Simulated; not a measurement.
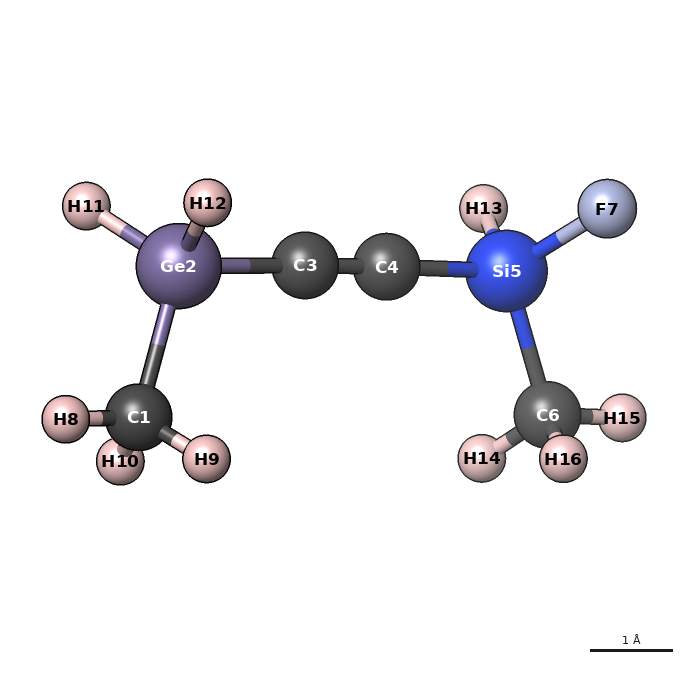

Numbered structure. The computed structure is the end point of a PBE-D4/def2-SVP optimisation. No frequency run is at hand to confirm it as a minimum.

Give the bond lengths.

```csv
bond,length (Å)
C1–Ge2,1.963
C1–H8,1.107
C1–H9,1.107
C1–H10,1.107
Ge2–C3,1.917
Ge2–H11,1.551
Ge2–H12,1.550
C3–C4,1.237
C4–Si5,1.835
Si5–C6,1.870
Si5–F7,1.644
Si5–H13,1.500
C6–H14,1.109
C6–H15,1.109
C6–H16,1.108
```

Run time: the calculation behind this (16 atoms in its input) took 28 s of wall time on one NVIDIA H100 GPU, with 3 threads (processor not recorded). The GPU was shared, so the time is rough. The program was a development build.
